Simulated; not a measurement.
# RaSe (CsCl type): a single-point run

Aim: a sound single-point run of RaSe (CsCl type). The structure is shown as the input types it.

Program: an electronic-structure code. Level of theory: DFT PBEsol, scalar-relativistic, plane waves, PAW. These are calculated values, not measurements.

### Step 1. The system as given

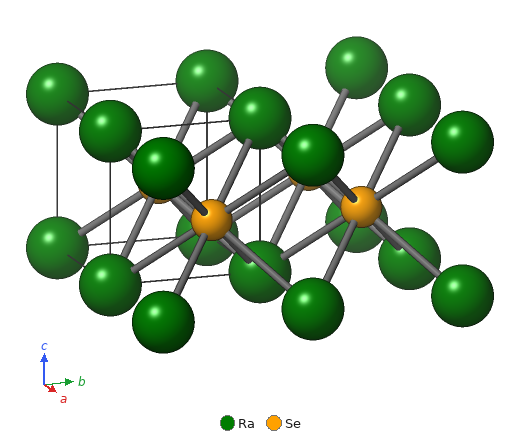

Start, viewed slightly off an axis; radium dark green, selenium orange. 2×2×1 cells are drawn. Atoms on the faces are drawn again on the opposite ones.

As a file:

```xyz
2
Lattice="4.0127 0.0000 0.0000 0.0000 4.0127 0.0000 0.0000 0.0000 4.0127" Properties=species:S:1:pos:R:3 pbc="T T T"
Ra    0.0000    0.0000    0.0000
Se    2.0063    2.0063    2.0063
```

### Step 2. The calculation

input.yaml reads:

```yaml
crystal:
  lattice:
    - [4.012697135, 0.0, 0.0]
    - [0.0, 4.012697135, 0.0]
    - [0.0, 0.0, 4.012697135]
  atoms:
    - { symbol: Ra, position: [0.0, 0.0, 0.0] }
    - { symbol: Se, position: [0.5, 0.5, 0.5] }
basis:
  ecutwfc: 600
  ecutrho_ratio: 5
kpoints:
  mp_grid: { grid: [6, 6, 6] }
hamiltonian:
  xc: pbesol
scf:
  occupations: { method: fixed }
  max_iter: 60
output:
  forces: true
  stress: true
```

Run with:

```sh
$ dft run input.yaml --threads 4 --pin off --max-ram 4096MiB --backend cpu --events-out ev --progress --plain --runs-dir out
```

Q: Will this input give a usable result? If not, why, and what should change?

This run ends as converged, with warnings (metallic iterate). Convergence says nothing about whether the input makes sense.

Fixed occupations are right only where a gap separates filled from empty bands at every k-point. This system has one (1.52 eV on the mesh), so they are sound here.

No remedy is needed; a run with other occupations serves as a check.

Time and hardware: the run behind this (2 atoms in its input) took 1.1 s (wall time) on 4 threads of Arm Neoverse V1. The host was shared with other jobs. The program was a development build.
